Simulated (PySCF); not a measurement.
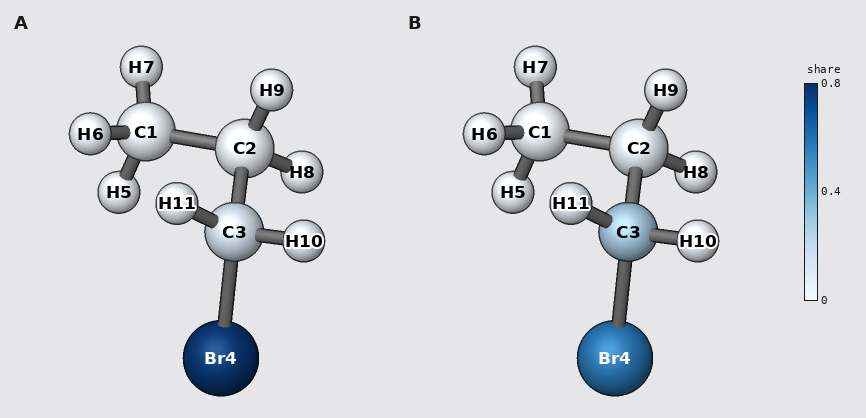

Each panel colours the atoms by their Löwdin share in one orbital (up to four of the largest shares; other atoms are shown as zero). Geometry: a frame of a GFN2-xTB molecular-dynamics simulation, not a minimum. Computed with PBE0/def2-SVPD (PySCF 2.14.0).

The panels show the HOMO, LUMO, in some order. Which is which?

Answer. A: HOMO, −7.86 eV; Br4 0.77, C3 0.11, H10 0.05
B: LUMO, −0.29 eV; Br4 0.57, C3 0.27, H11 0.05, C2 0.04

Timing: the TDDFT PBE0/def2-SVPD run behind this (11 atoms in its input) needed 30 s on one thread (processor not recorded).
